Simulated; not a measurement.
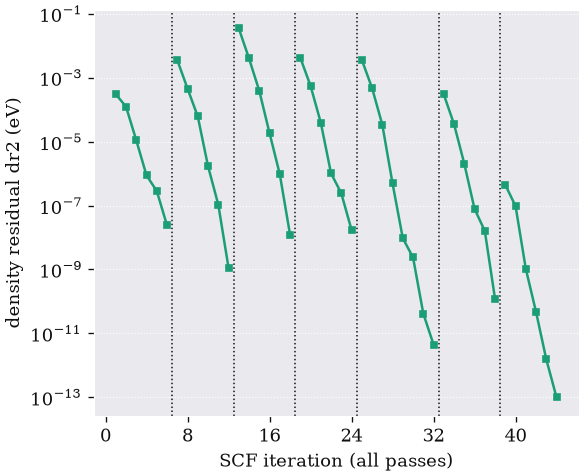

The plot shows the SCF iterations of a calculation: density residual dr2. Each stretch between dotted lines is the SCF of one geometry step of a relaxation. The starting density is a sum of atomic densities corrected by a trained network, so the first residual is already small. Pass 7 re-solves the same geometry on a plane-wave basis chosen afresh for the new cell.

PbS (2 atoms in the cell), run with an electronic-structure code.

```
crystal:
  lattice:
    - [-2.0937303101, 2.0937303101, 3.2844151124]
    - [2.0937303101, -2.0937303101, 3.2844151124]
    - [2.0937303101, 2.0937303101, -3.2844151124]
  atoms:
    - { symbol: Pb, position: [0.538533444, 0.538533444, 0.0] }
    - { symbol: S, position: [0.9620357522, 0.9620357522, 0.0] }
basis:
  ecutwfc: 420
kpoints:
  mp_grid: { grid: [10, 10, 10] }
hamiltonian:
  xc: pbe
scf:
  occupations: { method: gaussian, width: 0.02 }
  max_iter: 60
output:
  forces: true
  eigenvalues: true
  stress: true
relax:
  adjacent_minimum: "off"
  f_tol: 0.01
  max_steps: 80
  cell: { stress_tol: 0.05 }
  max_displacement: 2.0
```

Command:
```bash
dft run input.yaml --threads 1 --pin off --max-ram 3072MiB --backend cpu --events-out ev --progress --plain --runs-dir out
```

**Did the calculation converge?**

Converged, in 44 iterations in all. There are 7 passes, of 6, 6, 6, 6, 8, 6 and 6 iterations. In pass 5, the residual falls at every step. The relaxation met its thresholds.

**Is anything amiss with this input?**

The input holds an odd setting (relaxation steps far too long). The SCF closed; whether the result suffers can't be told from this run alone.

Timing: the run behind this (2 atoms in its input) took 33 s (wall time) on one thread of Intel Xeon 6975P-C (Granite Rapids), with a peak memory of 0.44 GiB. The host was shared with other jobs. The program was a development build.
